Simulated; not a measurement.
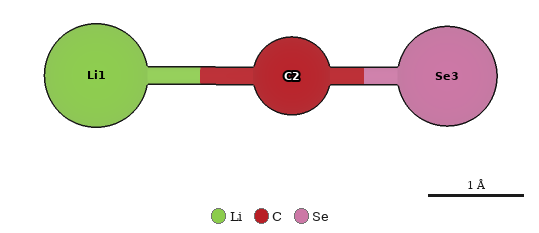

This is LiCSe (charge +1). A ball-and-stick model, seen face on.

Method: RKS wB97M-V/def2-TZVPP.

The variant: All atoms are moved at random (σ = 0.12 Å) from the PBE0-D4/def2-TZVP minimum.

Question: What is the effect?

Answer: It costs 0.82 kcal/mol. The largest force is 1.7 eV/Å, on C2. The forces have little in common with the displacements (cosine −0.25). At other levels of theory the same distortion costs 1.90 kcal/mol (RKS PBE-D4/def2-TZVPP), 1.36 kcal/mol (RKS r2SCAN-D4/def2-TZVPP), 1.23 kcal/mol (RKS PBE0-D4/def2-TZVPP), 1.81 kcal/mol (RHF-CCSD(T), frozen core/def2-TZVPP). Among the bonded contacts that change: Li1–C2 2.060 → 2.126 Å, C2–Se3 1.637 → 1.605 Å. Among the angles between lasting bonds that change: Li1–C2–Se3 180.0° → 170.3°.

The changed structure in the same view:

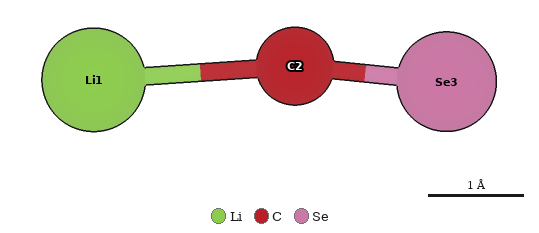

Timing: 10 timed runs behind this (inputs of 3 atoms) needed 0.4 to 9.5 s of wall time each (median 0.9 s), on 2 threads of Intel Xeon 6975P-C. The hosts were shared, and the program was a development build.
